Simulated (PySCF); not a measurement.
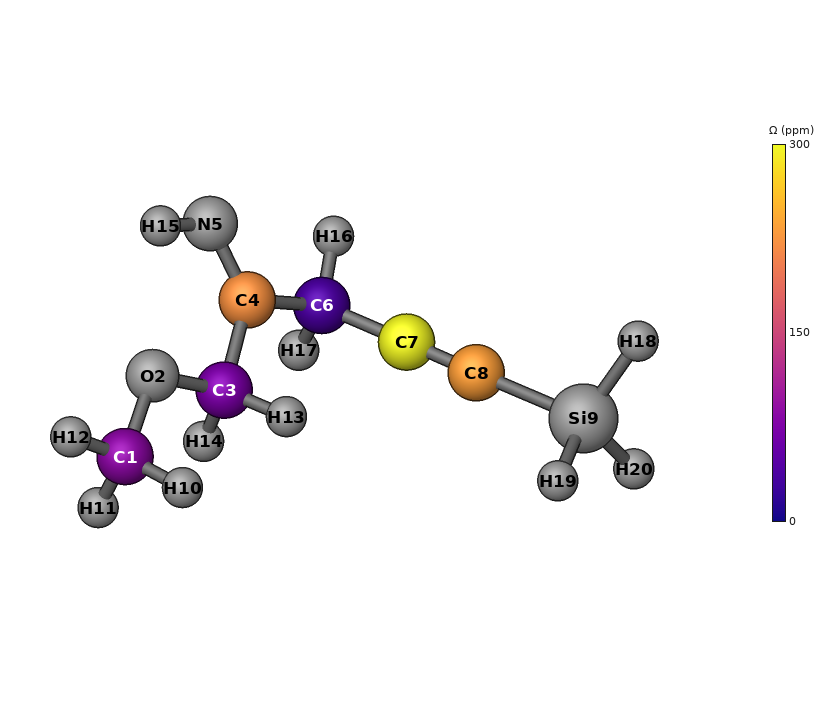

The C atoms are coloured by the span of their shielding tensor. The computed structure is the end point of a GFN2-xTB optimisation. No frequency run is at hand to confirm it as a minimum. Level of theory: GIAO PBE0/pcSseg-1 NMR shielding, non-relativistic, gas phase (PySCF 2.14.0). Principal shieldings σ11 ≤ σ22 ≤ σ33, span Ω = σ33 − σ11, skew κ = 3(σiso − σ22)/Ω.

Which C atom has the most anisotropic shielding?

Answer. C7, with a span of 297 ppm.

Give the shielding tensors of the C atoms.

```
atom     σ11    σ22    σ33   σiso      Ω      κ
  C1    96.2   99.5  183.3  126.3   87.2   0.92
  C3    83.0   90.2  157.8  110.3   74.8   0.81
  C4  −103.3   22.7  118.8   12.7  222.1  −0.13
  C6   136.3  151.4  174.4  154.0   38.1   0.21
  C7   −28.7  −24.4  268.2   71.7  297.0   0.97
  C8    24.8   29.6  257.7  104.0  232.9   0.96
```

Shieldings and span in ppm.

The geometry is semi-empirical. Around Si such bond lengths and angles can be off by a tenth of an ångström or more and by several degrees, and values that hang on the shape move with them.

Run time: the PBE0/pcSseg-1 NMR shielding run behind this (20 atoms in its input) took 56 s of wall time on one thread of Arm Neoverse V1, with a peak memory of 0.96 GiB. The host was shared, so the time is rough.
